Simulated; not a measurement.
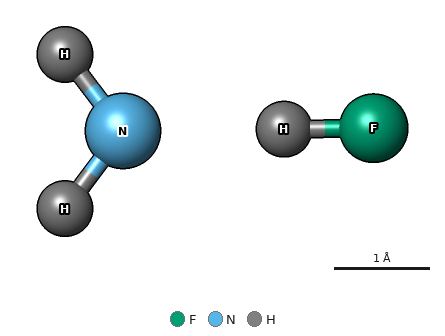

**Figure 1.** The structure (ball-and-stick view, seen at a tilt). Bond lengths as drawn: F–H 0.95 Å and H–N 1.02 Å.

# Single-point calculation of NH3F

- system: NH3F, multiplicity 2, SMILES F.[NH2]
- method: UKS PBE-D4/def2-SVPD

The geometry comes from this level: PBE0-D4/def2-TZVPPD.

## Log
```
Engine: dft, aarch64-unknown-linux-gnu
Functional definition: PBE
  parameter kappa = 0.804
  parameter beta = 0.06672455060314922
  exchange = pbe_x(kappa = kappa, mu = beta*pi^2/3)
  correlation = pbe_c(beta = beta)
552 factors; their error is unknown
mean field evaluation 1: about -4242.9927 eV, gradient 3.2e1 eV
mean field evaluation 2: about -4232.9188 eV, gradient 6.3e1 eV
mean field evaluation 4: about -4246.8137 eV, gradient 2.4e0 eV
mean field evaluation 8: about -4246.8126 eV, gradient 2.9e-2 eV
mean field -4246.81263376 eV, -156.0674856975 hartree, gradient 2.8e-5 eV, S^2 0.752871; 0 other end points of the search recorded, 0 dependent functions left out
reference -4246.81266686 eV, -156.0674869142 hartree; 10, 9 occupied and 57, 58 virtual orbitals, 552 factors
Total energy: -4246.83534691 eV, -156.0683203905 hartree
```

The run was set up as follows.

## Input
```yaml
crystal:
  periodic: [false, false, false]
  atoms:
    - { symbol: F, position_ang: [0.39419866, -0.73963838, -1.46834056] }
    - { symbol: "N", position_ang: [-0.14256854, 0.32697011, 0.89708998] }
    - { symbol: H, position_ang: [0.20250018, -0.35858645, -0.62314202] }
    - { symbol: H, position_ang: [-0.7153207, 1.1523298, 1.08201318] }
    - { symbol: H, position_ang: [0.18128039, -0.00431509, 1.80748943] }
magnetization:
  spin_polarized: true
  initial_magnetization: 1
basis:
  gaussian: { orbitals: def2-SVPD }
hamiltonian:
  xc: pbe
  dispersion: d4
```

Launched with:
```bash
dft run input.yaml --threads 4 --pin off --max-ram 10240MiB --backend cpu --events-out ev --progress --plain --runs-dir out
```

## Results in brief

```tsv
quantity	value
outcome	converged
total energy	−4246.8353 eV
mean-field energy	−4246.8127 eV
⟨S²⟩	0.753
SCF solution under orbital rotations	stable
hardware	4 threads of Arm Neoverse N1, 98 GiB of memory available, shared host
wall time	0.58 s (CPU time 1.8 s)
peak memory	0.1 GiB
```
